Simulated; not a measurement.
**Geometry relaxation, with input and output: C$_{4}$H$_{4}$F$_{2}$ (part 1 of 2)**

C$_{4}$H$_{4}$F$_{2}$, computed with RKS PBE-D4/def2-SVP.

The geometry comes from this level: GFN2-xTB. Figures and captions count atoms from 1; the log counts them from 0 in places.

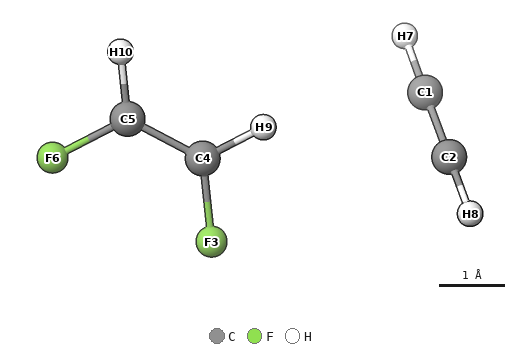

Figure 1. The input geometry (ball-and-stick view, seen at a tilt; atoms are numbered from 1 in the order of the input). Bond lengths as drawn: C–C 1.19 to 1.32 Å, C–F 1.34 Å and C–H 1.05 to 1.08 Å.

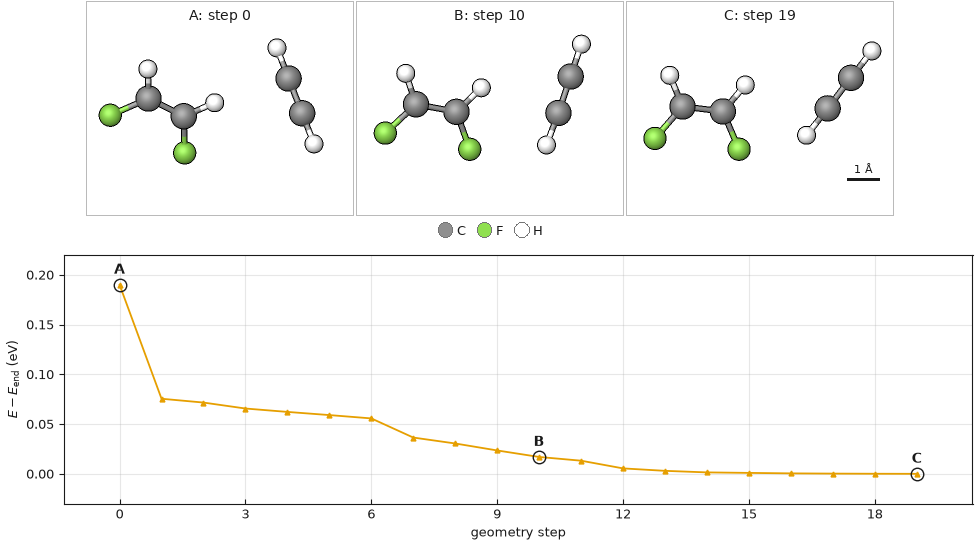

Figure 2. Frames of the relaxation (ball-and-stick view, seen at a tilt) above the curves, on which the letters mark them (the first geometry is step 0 here and step 1 in the log).

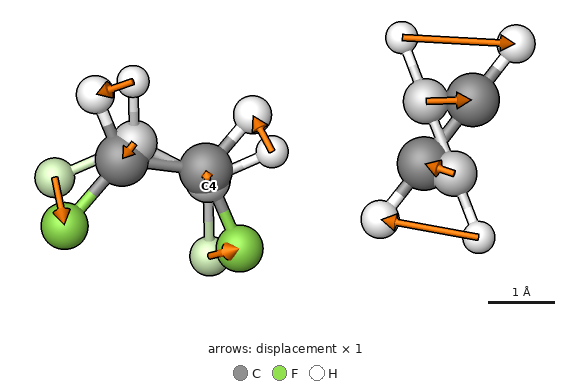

Figure 3. Start (faint) and end (solid) with the displacements as orange arrows, at true length (ball-and-stick view, seen at a tilt). The two geometries are laid on each other by the best rigid fit. Over 19 geometry steps the energy falls by 0.190 eV. The largest force component goes from 1.1 to 0.02 eV/Å. The atom that moves furthest after the best rigid fit is H7 (1.74 Å). By element the largest moves are H 1.74 Å, F 0.80 Å, C 0.71 Å. Distances before and after: C1–H7 1.050 → 1.082 Å, C1–C2 1.194 → 1.221 Å, C4–H9 1.080 → 1.101 Å, C4–C5 1.321 → 1.342 Å. (Atoms are counted from 1 in the order of the input.)

The input and output of the run follow.

### Input
```yaml
crystal:
  periodic: [false, false, false]
  atoms:
    - { symbol: C, position_ang: [-0.19837, 0.06164, -3.21622] }
    - { symbol: C, position_ang: [0.63353, -0.79437, -3.24854] }
    - { symbol: F, position_ang: [0.1874, -1.13743, 0.64162] }
    - { symbol: C, position_ang: [0.10931, 0.1772, 0.42041] }
    - { symbol: C, position_ang: [-0.18659, 1.05533, 1.36198] }
    - { symbol: F, position_ang: [-0.43965, 0.72498, 2.63144] }
    - { symbol: H, position_ang: [-0.93693, 0.80787, -3.19999] }
    - { symbol: H, position_ang: [1.36327, -1.54877, -3.27277] }
    - { symbol: H, position_ang: [0.31018, 0.44269, -0.60656] }
    - { symbol: H, position_ang: [-0.24656, 2.11681, 1.18164] }
basis:
  gaussian: { orbitals: def2-SVP }
hamiltonian:
  xc: pbe
  dispersion: d4
relax:
  f_tol: 0.03
  max_steps: 200
```

Launched with:
```bash
dft run input.yaml --threads 4 --pin off --max-ram 10240MiB --backend cpu --events-out ev --progress --plain --runs-dir out
```

### The program's output
```
The last accepted step is kept in [file] (removed where the run ends without a failure and the disk answers)
Engine: dft, x86_64-unknown-linux-gnu
Functional definition: PBE
  parameter kappa = 0.804
  parameter beta = 0.06672455060314922
  exchange = pbe_x(kappa = kappa, mu = beta*pi^2/3)
  correlation = pbe_c(beta = beta)
1160 factors; their error is unknown
mean field evaluation 1: about -9617.7686 eV, gradient 5.2e1 eV
mean field evaluation 2: about -9616.2394 eV, gradient 5.8e1 eV
mean field evaluation 4: about -9625.0585 eV, gradient 4.2e0 eV
mean field evaluation 8: about -9625.0836 eV, gradient 1.1e-1 eV
mean field evaluation 16: about -9625.0229 eV, gradient 8.8e-4 eV
mean field -9625.02290410 eV, -353.7130676509 hartree, gradient 1.1e-5 eV, S^2 0.000000; 0 other end points of the search recorded, 0 dependent functions left out
the calculation of the forces begins
reference -9625.02293350 eV, -353.7130687313 hartree; 23, 23 occupied and 81, 81 virtual orbitals, 1160 factors
relax step   1: F+E_penalty+E_count = -9625.15308502 eV  Δ(F+E_penalty+E_count) = +0.000e0 eV  max|allowed force component| = 1.090e0 eV/Å  Δτ_max = 0.0000 Å  (28 SCF iters, accepted)
these checks for a lower state are left out or cut short: starts, cluster_reference, orbital_swaps, neighbouring_geometries, increment
1160 factors; their error is unknown
mean field -9625.13817707 eV, -353.7173038544 hartree, gradient 2.1e-5 eV, S^2 0.000000; 0 other end points of the search recorded, 0 dependent functions left out
[... from here on the field's lines of each further geometry are left out, up to the last ...]
relax step   2: F+E_penalty+E_count = -9625.26764218 eV  Δ(F+E_penalty+E_count) = -1.146e-1 eV  max|allowed force component| = 3.939e-1 eV/Å  Δτ_max = 0.1445 Å  (30 SCF iters, accepted)
relax step   3: F+E_penalty+E_count = -9625.27148002 eV  Δ(F+E_penalty+E_count) = -3.838e-3 eV  max|allowed force component| = 4.299e-1 eV/Å  Δτ_max = 0.1495 Å  (29 SCF iters, accepted)
relax step   4: F+E_penalty+E_count = -9625.27746764 eV  Δ(F+E_penalty+E_count) = -5.988e-3 eV  max|allowed force component| = 1.344e-1 eV/Å  Δτ_max = 0.0723 Å  (29 SCF iters, accepted)
relax step   5: F+E_penalty+E_count = -9625.28087855 eV  Δ(F+E_penalty+E_count) = -3.411e-3 eV  max|allowed force component| = 4.228e-2 eV/Å  Δτ_max = 0.0874 Å  (29 SCF iters, accepted)
relax step   6: F+E_penalty+E_count = -9625.28405968 eV  Δ(F+E_penalty+E_count) = -3.181e-3 eV  max|allowed force component| = 2.680e-1 eV/Å  Δτ_max = 0.1952 Å  (37 SCF iters, accepted)
relax step   7: F+E_penalty+E_count = -9625.28740974 eV  Δ(F+E_penalty+E_count) = -3.350e-3 eV  max|allowed force component| = 4.665e-1 eV/Å  Δτ_max = 0.1813 Å  (29 SCF iters, accepted)
relax step   8: F+E_penalty+E_count = -9625.30664203 eV  Δ(F+E_penalty+E_count) = -1.923e-2 eV  max|allowed force component| = 2.516e-1 eV/Å  Δτ_max = 0.1350 Å  (30 SCF iters, accepted)
relax step   9: F+E_penalty+E_count = -9625.31260274 eV  Δ(F+E_penalty+E_count) = -5.961e-3 eV  max|allowed force component| = 1.102e-1 eV/Å  Δτ_max = 0.0744 Å  (31 SCF iters, accepted)
relax step  10: F+E_penalty+E_count = -9625.31960998 eV  Δ(F+E_penalty+E_count) = -7.007e-3 eV  max|allowed force component| = 1.348e-1 eV/Å  Δτ_max = 0.1950 Å  (30 SCF iters, accepted)
relax step  11: F+E_penalty+E_count = -9625.32615980 eV  Δ(F+E_penalty+E_count) = -6.550e-3 eV  max|allowed force component| = 2.099e-1 eV/Å  Δτ_max = 0.1657 Å  (28 SCF iters, accepted)
relax step  12: F+E_penalty+E_count = -9625.32990909 eV  Δ(F+E_penalty+E_count) = -3.749e-3 eV  max|allowed force component| = 4.170e-1 eV/Å  Δτ_max = 0.1892 Å  (30 SCF iters, accepted)
relax step  13: F+E_penalty+E_count = -9625.33764529 eV  Δ(F+E_penalty+E_count) = -7.736e-3 eV  max|allowed force component| = 2.087e-1 eV/Å  Δτ_max = 0.0908 Å  (30 SCF iters, accepted)
relax step  14: F+E_penalty+E_count = -9625.34009807 eV  Δ(F+E_penalty+E_count) = -2.453e-3 eV  max|allowed force component| = 4.604e-2 eV/Å  Δτ_max = 0.0897 Å  (31 SCF iters, accepted)
relax step  15: F+E_penalty+E_count = -9625.34166826 eV  Δ(F+E_penalty+E_count) = -1.570e-3 eV  max|allowed force component| = 5.889e-2 eV/Å  Δτ_max = 0.1040 Å  (30 SCF iters, accepted)
relax step  16: F+E_penalty+E_count = -9625.34217115 eV  Δ(F+E_penalty+E_count) = -5.029e-4 eV  max|allowed force component| = 8.784e-2 eV/Å  Δτ_max = 0.0863 Å  (30 SCF iters, accepted)
relax step  17: F+E_penalty+E_count = -9625.34265167 eV  Δ(F+E_penalty+E_count) = -4.805e-4 eV  max|allowed force component| = 3.478e-2 eV/Å  Δτ_max = 0.0128 Å  (32 SCF iters, accepted)
relax step  18: F+E_penalty+E_count = -9625.34288449 eV  Δ(F+E_penalty+E_count) = -2.328e-4 eV  max|allowed force component| = 1.283e-2 eV/Å  Δτ_max = 0.0147 Å  (31 SCF iters, accepted)
relax step  19: F+E_penalty+E_count = -9625.34302758 eV  Δ(F+E_penalty+E_count) = -1.431e-4 eV  max|allowed force component| = 9.208e-3 eV/Å  Δτ_max = 0.0352 Å  (31 SCF iters, accepted)
the calculation of the forces begins
reference -9625.21180796 eV, -353.7200097396 hartree; 23, 23 occupied and 81, 81 virtual orbitals, 1160 factors
relax step  20: F+E_penalty+E_count = -9625.34310789 eV  Δ(F+E_penalty+E_count) = -8.030e-5 eV  max|allowed force component| = 2.020e-2 eV/Å  Δτ_max = 0.0432 Å  (30 SCF iters, accepted)
1160 factors; their error is unknown
mean field evaluation 160: about -9625.2721 eV, gradient 1.0e0 eV
mean field -9625.21177874 eV, -353.7200086658 hartree, gradient 2.2e-5 eV, S^2 0.000000; 1 other end points of the search recorded, 0 dependent functions left out
the calculation of the forces begins
reference -9625.21180796 eV, -353.7200097396 hartree; 23, 23 occupied and 81, 81 virtual orbitals, 1160 factors
Total energy: -9625.34313711 eV, -353.7248359967 hartree
Atom 0 at    -0.102303    -0.047623    -3.896721 Å, force     0.003927    -0.009385     0.013134 eV/Å
Atom 1 at     0.245583    -0.667735    -2.904417 Å, force     0.001765     0.010905    -0.020204 eV/Å
Atom 2 at     0.619161    -0.892043     0.227111 Å, force    -0.000234    -0.000651    -0.000382 eV/Å
Atom 3 at     0.104425     0.338512     0.413298 Å, force    -0.000571     0.006361     0.018441 eV/Å
Atom 4 at    -0.051200     0.879902     1.631712 Å, force     0.002555    -0.005948    -0.006810 eV/Å
Atom 5 at     0.287815     0.253017     2.764377 Å, force    -0.003701     0.006346    -0.016532 eV/Å
Atom 6 at    -0.408286     0.494707    -4.781555 Å, force     0.001869    -0.005642     0.011293 eV/Å
Atom 7 at     0.552355    -1.202879    -2.013300 Å, force    -0.007451     0.004557    -0.004478 eV/Å
Atom 8 at    -0.177898     0.861780    -0.513654 Å, force    -0.000100    -0.001772     0.005071 eV/Å
Atom 9 at    -0.474062     1.888311     1.766161 Å, force     0.001942    -0.004772     0.000466 eV/Å
Dipole moment:    -0.158909     0.354439    -0.133706 e Å
```

### Trajectory as extended XYZ (Å, eV, eV/Å), 20 frames, from step=1 to step=20
```
10
Properties=species:S:1:pos:R:3:forces:R:3 step=1 energy=-9625.15308
C    -0.1984    0.0616   -3.2162   -1.0567   1.0902   0.0132
C     0.6335   -0.7944   -3.2485    1.0444  -1.0656  -0.0113
F     0.1874   -1.1374    0.6416   -0.0031  -0.3211   0.1479
C     0.1093    0.1772    0.4204    0.1753  -0.9220  -0.3661
C    -0.1866    1.0553    1.3620   -0.2336   0.2748   0.9435
F    -0.4396    0.7250    2.6314   -0.0475  -0.1943   0.2924
H    -0.9369    0.8079   -3.2000   -0.9247   0.9365   0.0196
H     1.3633   -1.5488   -3.2728    0.9249  -0.9529  -0.0249
H     0.3102    0.4427   -0.6066    0.1306   0.3523  -0.7100
H    -0.2466    2.1168    1.1816   -0.0096   0.8020  -0.3042
10
Properties=species:S:1:pos:R:3:forces:R:3 step=2 energy=-9625.26764
C    -0.2336    0.0857   -3.2670    0.3833  -0.3911  -0.0006
C     0.6266   -0.7831   -3.2121   -0.3859   0.3939  -0.0035
F     0.1993   -1.1613    0.6484   -0.0064  -0.0774   0.0676
C     0.1274    0.1571    0.4230    0.0617  -0.2666  -0.1046
C    -0.1762    1.0460    1.3749   -0.0751   0.0781   0.2874
F    -0.4386    0.7085    2.6448   -0.0095  -0.0820   0.0593
H    -0.9971    0.8436   -3.3264   -0.1234   0.1236  -0.0095
H     1.3821   -1.5498   -3.1604    0.1197  -0.1212   0.0159
H     0.3397    0.4367   -0.6147    0.0173   0.1461  -0.1773
H    -0.2341    2.1226    1.1823    0.0184   0.1965  -0.1349
10
Properties=species:S:1:pos:R:3:forces:R:3 step=3 energy=-9625.27148
C    -0.2578    0.1018   -3.3143    0.4261  -0.4299   0.0574
C     0.6070   -0.7564   -3.1567   -0.4240   0.4229  -0.0669
F     0.2151   -1.1786    0.6422   -0.0006   0.0061   0.0135
C     0.1438    0.1417    0.4189    0.0051  -0.0510  -0.0398
C    -0.1612    1.0303    1.3776   -0.0209   0.0224   0.0810
F    -0.4239    0.6848    2.6467    0.0128  -0.0172  -0.0224
H    -1.0290    0.8542   -3.4630    0.1514  -0.1450   0.0301
H     1.3709   -1.5180   -3.0148   -0.1556   0.1521  -0.0190
H     0.3466    0.4336   -0.6237   -0.0059   0.0460   0.0120
H    -0.2159    2.1125    1.1800    0.0116  -0.0063  -0.0460
10
Properties=species:S:1:pos:R:3:forces:R:3 step=4 energy=-9625.27747
C    -0.2618    0.1037   -3.3369    0.1299  -0.1344   0.0159
C     0.5941   -0.7453   -3.1316   -0.1275   0.1284  -0.0249
F     0.2263   -1.1807    0.6308   -0.0012   0.0067  -0.0032
C     0.1460    0.1404    0.4148    0.0174  -0.0396  -0.0310
C    -0.1553    1.0224    1.3805   -0.0150   0.0191   0.0719
F    -0.4062    0.6689    2.6498    0.0083  -0.0053  -0.0223
H    -1.0257    0.8489   -3.5264    0.0559  -0.0508   0.0140
H     1.3507   -1.4996   -2.9477   -0.0591   0.0542  -0.0032
H     0.3421    0.4424   -0.6262   -0.0132   0.0273   0.0100
H    -0.2147    2.1050    1.1859    0.0045  -0.0056  -0.0272
10
Properties=species:S:1:pos:R:3:forces:R:3 step=5 energy=-9625.28088
C    -0.2571    0.1005   -3.3578   -0.0012  -0.0028  -0.0101
C     0.5805   -0.7483   -3.0982    0.0025  -0.0036   0.0028
F     0.2481   -1.1704    0.5871    0.0170   0.0314  -0.0234
C     0.1473    0.1542    0.4009   -0.0398   0.0006  -0.0169
C    -0.1463    1.0131    1.3906   -0.0205  -0.0198   0.0231
F    -0.3669    0.6323    2.6576    0.0236   0.0158  -0.0336
H    -1.0050    0.8464   -3.5935    0.0143  -0.0105   0.0007
H     1.3210   -1.5029   -2.8656   -0.0180   0.0123   0.0088
H     0.3037    0.4837   -0.6396    0.0128  -0.0093   0.0423
H    -0.2297    2.0973    1.2114    0.0093  -0.0142   0.0063
```

Run time: the run behind this (10 atoms in its input) needed 89 s on 4 threads of Intel Xeon at 2.5 GHz (Skylake/Cascade Lake), with a peak memory of 0.14 GiB. The host was shared, and the program was a development build.
